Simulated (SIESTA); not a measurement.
**BeAl$_{2}$P: 7 runs along one coordinate**

System: BeAl$_{2}$P (P-3m1, 4 atoms in the cell).
Method: Kohn-Sham DFT of a periodic cell, PBEsol, PseudoDojo 0.4 standard, converted to PSML, no spin polarisation (SIESTA 5.4.2).

The 7 runs differ only in the geometry, by an even scaling of the cell at fixed fractional positions. The structure was made by swapping elements on the sites of another compound; it need not be a known phase.

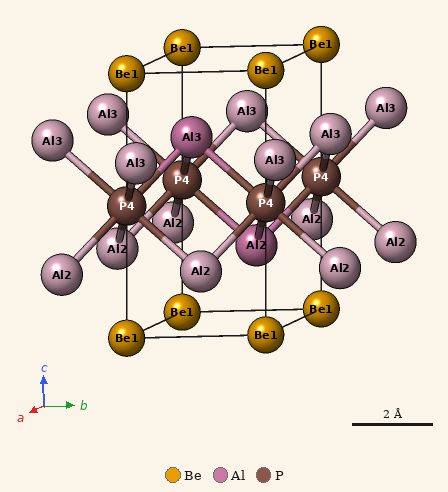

Figure 1. The structure of run 4 (ball-and-stick view of the cell of the calculation, seen slightly off an axis; neighbours outside the cell are drawn fainter; atoms are numbered from 1 in the order of the input).

### Input of run 4
```
SystemName                      BeAl2P
SystemLabel                     BeAl2P
NumberOfSpecies                 3
NumberOfAtoms                   4
%block ChemicalSpeciesLabel
  1   4 Be
  2  13 Al
  3  15 P
%endblock ChemicalSpeciesLabel

UseStructFile                   true

%block kgrid.MonkhorstPack
    8   0   0  0.0
    0   8   0  0.0
    0   0   4  0.0
%endblock kgrid.MonkhorstPack
XC.Functional                   GGA
XC.Authors                      PBEsol
PAO.BasisSize                   DZ
PAO.EnergyShift                 0.002 Ry
Mesh.Cutoff                     800 Ry
OccupationFunction              FD
ElectronicTemperature           0.05 eV
MaxSCFIterations                120
SCF.MustConverge                false
SCF.Mixer.Method                Pulay
SCF.Mixer.Weight                0.25
SCF.Mixer.History               8
SCF.DM.Tolerance                5.0e-05
SCF.H.Tolerance                 1.0e-03 eV
WriteForces                     true
Charge.Mulliken                 end
%block PAO.Basis
  Al 2
  n=3 0 2
    7.312 0.000
  n=3 1 2
    9.500 0.000
%endblock PAO.Basis
```

### File BeAl2P.STRUCT_IN of run 4
```
   3.5423240000    -0.0000700000     0.0000230000
  -1.7712220000     3.0677070000    -0.0000240000
   0.0000420000    -0.0000260000     6.8335740000
4
1   4    0.0000000000     0.0000000000     0.0000000000
2  13    0.3333270000     0.6666740000     0.2771670000
2  13    0.6666730000     0.3333280000     0.7228330000
3  15    0.0000020000     0.0000020000     0.5000000000
```

Command:
```bash
siesta BeAl2P.fdf > BeAl2P.out 2>&1
```

Lattice vectors (Å) and fractional positions of run 4:
```
   3.542324   -0.000070    0.000023
  -1.771222    3.067707   -0.000024
   0.000042   -0.000026    6.833574
Be  0.000000  0.000000  0.000000
Al  0.333327  0.666674  0.277167
Al  0.666673  0.333328  0.722833
P   0.000002  0.000002  0.500000
```

Run 6 differs from it as follows:
```diff
-   3.5423240000    -0.0000700000     0.0000230000
-  -1.7712220000     3.0677070000    -0.0000240000
-   0.0000420000    -0.0000260000     6.8335740000
+   3.5889388720    -0.0000709212     0.0000233027
+  -1.7945302256     3.1080761952    -0.0000243158
+   0.0000425527    -0.0000263421     6.9234997598
```

### Results, with one run withheld

```tsv
run	volume per atom (Å³)	free energy per atom, from the lowest run given (meV)	pressure (GPa)
1	17.451	12.06	3.63
2	17.822	5.20	2.33
3	18.193	1.23	1.12
4	18.565	0.00	−0.03
5	18.936	1.27	−1.03
6	19.307	?	?
7	19.678	10.33	−2.86
```

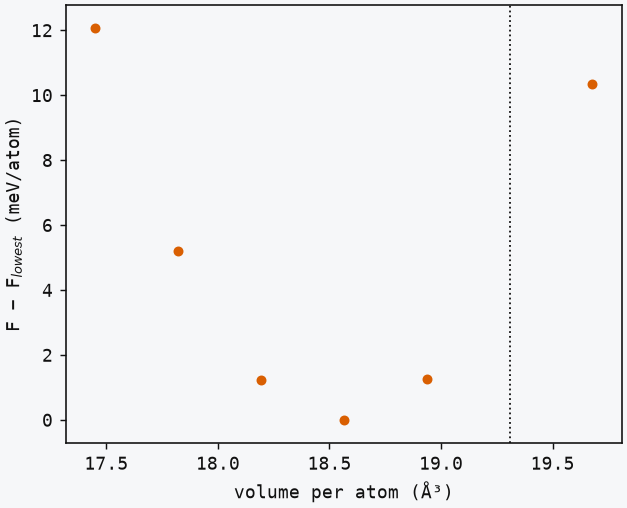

Figure 2. Free energy per atom of the runs given; the dotted line marks run 6.

Estimate the energy of run 6 from the others.

A cubic polynomial in V^(−2/3) (the Birch–Murnaghan form), fitted to the 6 runs given, misses them by at most 0.02 meV per atom. With x = V^(−2/3) − 0.14339 Å⁻², it reads F = 0.19191 + 496.53 x + 3.4053e+05 x² − 6.6127e+05 x³ (meV per atom). At run 6 it gives 4.76 meV per atom, and the run itself gives 4.74. The slope of the fit gives a pressure −dF/dV of −1.97 GPa there, and the run prints −1.95 GPa. The fit has its minimum at 18.558 Å³ per atom, where V d²F/dV² gives 53.4 GPa. Cell shape and fractional positions are held, so this is the stiffness under even scaling; the relaxed bulk modulus wasn't computed.

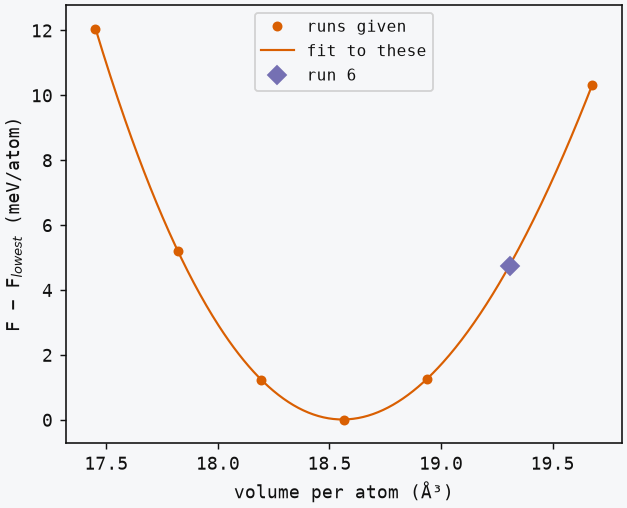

Figure 3. The fit and the withheld run.

### Some lines of the output (run 6)
```
[...]
outcell: Cell volume (Ang**3)        :     77.2287
stepf: Fermi-Dirac step function
siesta: Etot    =      -686.927904
siesta: FreeEng =      -686.937178
        iscf     Eharris(eV)        E_KS(eV)     FreeEng(eV)     dDmax    Ef(eV) dHmax(eV)
siesta: E_KS(eV) =             -687.2024
siesta: E_KS - E_eggbox =      -687.2024
siesta: Etot    =      -687.202425
siesta: FreeEng =      -687.213780
siesta:         Fermi =      -5.816399
siesta: Cell volume =         77.228650 Ang**3
    Orbital volume contribution        =           3.923302 eV
```

Notes: Points of doubt noted for this run: basis without polarisation orbitals. With a small basis of atomic orbitals these values can differ much from converged plane-wave results.

Time and hardware: 7 timed runs behind this (PBEsol single point; inputs of 4 atoms) took 35 to 43 s of wall time each (median 38 s), on one thread of Arm Neoverse V2. The hosts were shared, so the times are rough.
